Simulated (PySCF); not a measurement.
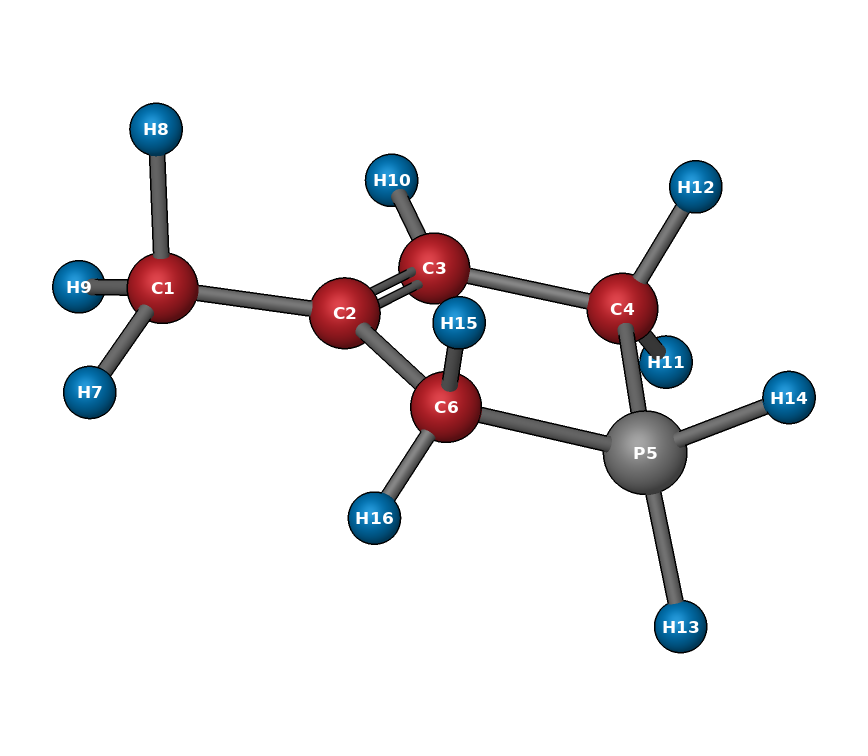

The questions are on isotropic NMR shieldings of the C atoms. State: charge +1, singlet. Geometry: a distorted geometry made from a computed GFN2-xTB structure, not a minimum. Method: GIAO PBE0/pcSseg-1 NMR shielding, non-relativistic, gas phase (PySCF 2.14.0).

**Which C atom is the most shielded (lowest chemical shift)?**

C6 (163.5 ppm).

**Which C atom is the least shielded (highest chemical shift)?**

C2 (46.5 ppm).

**How wide is the range of C shifts?**

117.0 ppm.

Give the isotropic NMR shieldings of the C atoms atom by atom.

```tsv
atom	σ (ppm)
C1	129.6
C2	46.5
C3	67.0
C4	140.2
C6	163.5
```

Time and hardware: the PBE0/pcSseg-1 NMR shielding run behind this (16 atoms in its input) took 52 s of wall time on one thread (processor not recorded).
